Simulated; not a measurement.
Nb²⁺ (Z = 41, 39 electrons) in the configuration [Kr] 4d2 5d1 (high spin). Level of theory: scalar-relativistic Kohn-Sham, MS2 meta-GGA, spin-polarised, spherical densities, finite nucleus. Computed with the in-house radial solver.

```
Z 41
configuration [Kr] 4d2 5d1
relativity scalar-relativistic
functional ms2,regtpss
spin polarised
nucleus finite rms 4.324 fm
c 137.035999084
```

The run was one of a batch (task.json lists them), launched with:
```bash
python run_ks.py task.json out
```

Wanted: the radial spin density.

The curve integrates to 3 unpaired electrons, held by 4d (+2) and 5d (+1). Its largest value, 1.41 electrons/bohr, lies near r = 1.4 bohr. Regions of the opposite sign are negligible.

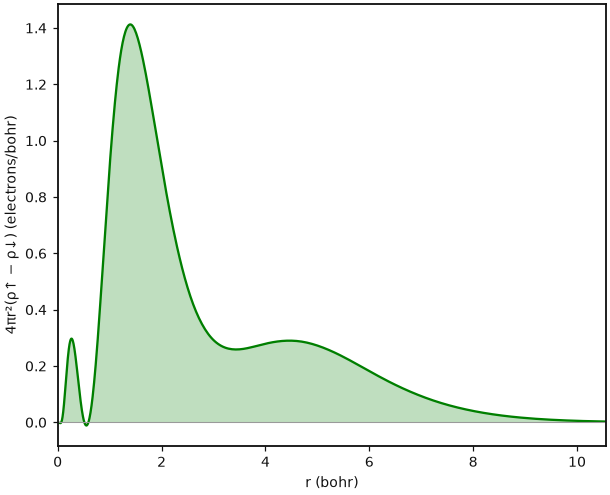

The run behind this took 0.21 s on one thread of Arm Neoverse N1. The host was shared, so the time is rough.
